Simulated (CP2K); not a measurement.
# C4H8Si (SMILES CC1C=C1[SiH3]): MNDOD

Aim: the energy change on altering one bond length of C4H8Si at MNDOD, from 2 runs. 

The calculation is run with CP2K 2026.2.

3 further runs of the same task are left out: 1 that didn't finish, 2 set aside as unsound or not needed.

## Step 1: The structure to begin with

C4H8Si: 13 atoms, total charge 0, spin state singlet. SMILES: `CC1C=C1[SiH3]`. The coordinates come from a GFN2-xTB relaxation.

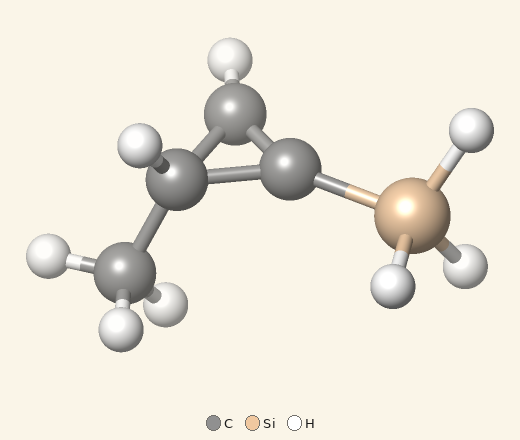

Viewed from a chosen angle; carbon grey, silicon light orange, hydrogen white.

## Step 2: A single-point energy at MNDOD

Input file molecule.pdb:

```
HETATM    1 C    MOL A   1      -1.379   1.112   0.753  1.00  0.00           C
HETATM    2 C    MOL A   1       0.046   0.622   0.888  1.00  0.00           C
HETATM    3 C    MOL A   1       1.098   1.045  -0.071  1.00  0.00           C
HETATM    4 C    MOL A   1       0.687  -0.188  -0.225  1.00  0.00           C
HETATM    5 Si   MOL A   1       0.681  -1.826  -1.096  1.00  0.00          SI
HETATM    6 H    MOL A   1      -1.524   2.036   1.312  1.00  0.00           H
HETATM    7 H    MOL A   1      -1.617   1.298  -0.292  1.00  0.00           H
HETATM    8 H    MOL A   1      -2.076   0.369   1.139  1.00  0.00           H
HETATM    9 H    MOL A   1       0.331   0.403   1.917  1.00  0.00           H
HETATM   10 H    MOL A   1       1.723   1.850  -0.376  1.00  0.00           H
HETATM   11 H    MOL A   1       0.249  -1.620  -2.481  1.00  0.00           H
HETATM   12 H    MOL A   1      -0.255  -2.714  -0.403  1.00  0.00           H
HETATM   13 H    MOL A   1       2.034  -2.386  -1.065  1.00  0.00           H
END
```

Input file qs.inp:

```
&FORCE_EVAL
    METHOD Quickstep
    &DFT
        &QS
            METHOD MNDOD
            EPS_DEFAULT 1.0E-10
            &SE
                &COULOMB
                    CUTOFF [angstrom] 50
                    RC_RANGE [angstrom] 0
                &END COULOMB
                &EXCHANGE
                    CUTOFF [angstrom] 50
                    RC_RANGE [angstrom] 0
                &END EXCHANGE
            &END SE
        &END QS
        &POISSON
            PERIODIC NONE
            POISSON_SOLVER ANALYTIC
        &END POISSON
        &SCF
            SCF_GUESS ATOMIC
            EPS_SCF 1.0E-06
            MAX_SCF 30
            &OT
                MINIMIZER DIIS
                PRECONDITIONER FULL_ALL
            &END OT
            &OUTER_SCF
                EPS_SCF 1.0E-06
                MAX_SCF 8
            &END OUTER_SCF
        &END SCF
        &PRINT
            &MOMENTS
                PERIODIC F
                REFERENCE COM
                MAX_MOMENT 1
            &END MOMENTS
            &MO_CUBES
                NLUMO 1
                NHOMO -1
                WRITE_CUBE F
            &END MO_CUBES
            &HIRSHFELD OFF
            &END HIRSHFELD
        &END PRINT
    &END DFT
    &SUBSYS
        &CELL
            ABC 14.1 14.7 14.4
            PERIODIC NONE
        &END CELL
        &TOPOLOGY
            COORD_FILE_NAME molecule.pdb
            COORD_FILE_FORMAT PDB
            CONN_FILE_FORMAT OFF
            &CENTER_COORDINATES
            &END CENTER_COORDINATES
        &END TOPOLOGY
    &END SUBSYS
&END FORCE_EVAL
&GLOBAL
    PROJECT qs
    RUN_TYPE ENERGY
    PRINT_LEVEL MEDIUM
&END GLOBAL
```

Run with:

```bash
$ OMP_NUM_THREADS=1 cp2k.psmp qs.inp > qs.out
```

What it wrote:

```text
CP2K| version string:                                       CP2K version 2026.2
[...]
 GLOBAL| Method name                                                        CP2K
[...]
 GLOBAL| Run type                                                         ENERGY
[...]
                             - Atoms:                                         13
[...]
                             - Spherical basis functions:                     33
[...]
 Number of electrons:                                                         28
[...]
     1 OT DIIS     0.15E+00    0.0     0.34789943       -19.1894893276 -1.92E+01
[...]
     9 OT DIIS     0.15E+00    0.0     0.00000027       -26.0543708881 -1.27E-10
  *** SCF run converged in     9 steps ***
  Core-core repulsion energy [eV]:                           1951.11153086598074
  Core Hamiltonian energy [eV]:                             -1051.70217469938871
  Two-electron integral energy [eV]:                        -3216.76968708533241
  Electronic energy [eV]:                                   -2660.08701824205491
  Total energy [eV]:                                         -708.97548737607417
  Atomic reference energy [eV]:                               711.48151087204189
  Heat of formation [kcal/mol]:                                57.79027927533796
[...]
 SE_DIPOLE| Moment [Debye]         -0.33504387      -1.07120854      -0.12652761
 SE_DIPOLE| Derivative [a.u.]       0.00000000       0.00000000       0.00000000
 *** WARNING in qs_scf_post_se.F:140 :: Printing of MO cube files not ***
 *** implemented for Semi-Empirical method.                           ***
 ENERGY| Total FORCE_EVAL ( QS ) energy [hartree]            -26.054370888059559
[...]
```

Wall time 0.61 s (1 thread of Arm Neoverse V1, shared host).

## Step 3: The distorted shape at the same level

Input file molecule.pdb:

```
HETATM    1 C    MOL A   1      -1.051   1.422   0.510  1.00  0.00           C
HETATM    2 C    MOL A   1       0.373   0.932   0.646  1.00  0.00           C
HETATM    3 C    MOL A   1       1.426   1.356  -0.314  1.00  0.00           C
HETATM    4 C    MOL A   1       1.015   0.122  -0.468  1.00  0.00           C
HETATM    5 Si   MOL A   1       1.008  -1.516  -1.339  1.00  0.00          SI
HETATM    6 H    MOL A   1      -1.196   2.346   1.069  1.00  0.00           H
HETATM    7 H    MOL A   1      -1.289   1.608  -0.535  1.00  0.00           H
HETATM    8 H    MOL A   1      -1.748   0.680   0.897  1.00  0.00           H
HETATM    9 H    MOL A   1       0.659   0.713   1.674  1.00  0.00           H
HETATM   10 H    MOL A   1       2.050   2.160  -0.619  1.00  0.00           H
HETATM   11 H    MOL A   1       0.576  -1.310  -2.724  1.00  0.00           H
HETATM   12 H    MOL A   1      -0.255  -2.714  -0.403  1.00  0.00           H
HETATM   13 H    MOL A   1       2.362  -2.075  -1.308  1.00  0.00           H
END
```

Input file calc.inp:

```
&GLOBAL
  PROJECT calc
  RUN_TYPE ENERGY
  PRINT_LEVEL MEDIUM
&END
&FORCE_EVAL
  METHOD QUICKSTEP
  &DFT
    &QS
      METHOD MNDOD
      EPS_DEFAULT 1.0E-10
      &SE
        &COULOMB
          CUTOFF [angstrom] 50
          RC_RANGE [angstrom] 0
        &END
        &EXCHANGE
          CUTOFF [angstrom] 50
          RC_RANGE [angstrom] 0
        &END
      &END
    &END
    &POISSON
      PERIODIC NONE
      POISSON_SOLVER ANALYTIC
    &END
    &SCF
      SCF_GUESS ATOMIC
      EPS_SCF 1.0E-06
      MAX_SCF 30
      &OT
        MINIMIZER DIIS
        PRECONDITIONER FULL_ALL
      &END
      &OUTER_SCF
        EPS_SCF 1.0E-06
        MAX_SCF 8
      &END
    &END
    &PRINT
      &MOMENTS
        PERIODIC F
        REFERENCE COM
        MAX_MOMENT 1
      &END
      &MO_CUBES
        NLUMO 1
        NHOMO -1
        WRITE_CUBE F
      &END
      &HIRSHFELD OFF
      &END
    &END
  &END
  &SUBSYS
    &CELL
      ABC 14.1 15.1 14.4
      PERIODIC NONE
    &END
    &TOPOLOGY
      COORD_FILE_NAME molecule.pdb
      COORD_FILE_FORMAT PDB
      CONN_FILE_FORMAT OFF
      &CENTER_COORDINATES
      &END
    &END
  &END
&END
```

Run with:

```bash
$ OMP_NUM_THREADS=1 cp2k.psmp -i calc.inp > calc.out 2>&1
```

What it wrote:

```text
CP2K| version string:                                       CP2K version 2026.2
[...]
 GLOBAL| Method name                                                        CP2K
[...]
 GLOBAL| Run type                                                         ENERGY
[...]
                             - Atoms:                                         13
[...]
                             - Spherical basis functions:                     33
[...]
 Number of electrons:                                                         28
[...]
     1 OT DIIS     0.15E+00    0.0     0.34750404       -19.2912382503 -1.93E+01
[...]
     8 OT DIIS     0.15E+00    0.0     0.00000038       -25.9882030176 -2.94E-10
  *** SCF run converged in     8 steps ***
  Core-core repulsion energy [eV]:                           1936.44883200020718
  Core Hamiltonian energy [eV]:                             -1049.92105946145625
  Two-electron integral energy [eV]:                        -3187.40548118519064
  Electronic energy [eV]:                                   -2643.62380005405157
  Total energy [eV]:                                         -707.17496805384462
  Atomic reference energy [eV]:                               711.48151087204189
  Heat of formation [kcal/mol]:                                99.31124451757096
[...]
 SE_DIPOLE| Moment [Debye]         -0.86805465      -1.68759106       0.23216899
 SE_DIPOLE| Derivative [a.u.]       0.00000000       0.00000000       0.00000000
 *** WARNING in qs_scf_post_se.F:140 :: Printing of MO cube files not ***
 *** implemented for Semi-Empirical method.                           ***
 ENERGY| Total FORCE_EVAL ( QS ) energy [hartree]            -25.988203017593250
[...]
```

It took 0.63 s on 1 thread of Arm Neoverse V1, shared host.

## Step 4: Outcome

At MNDOD:

| quantity | value |
| --- | --- |
| first shape: total energy | -26.05437 Eh |
| first shape: dipole moment | 1.13 D |
| first shape: heat of formation | 57.8 kcal/mol |
| distorted shape: total energy | -25.98820 Eh |
| distorted shape: dipole moment | 1.91 D |
| distorted shape: heat of formation | 99.3 kcal/mol |
| energy change with the Si5–H12 bond stretched from 1.465 to 1.976 Å | 1.801 eV |

What this shows: With the Si5–H12 bond stretched from 1.465 to 1.976 Å the energy rises by 1.80 eV (42 kcal/mol). The first shape isn't relaxed at this level, so the change isn't measured from a minimum.
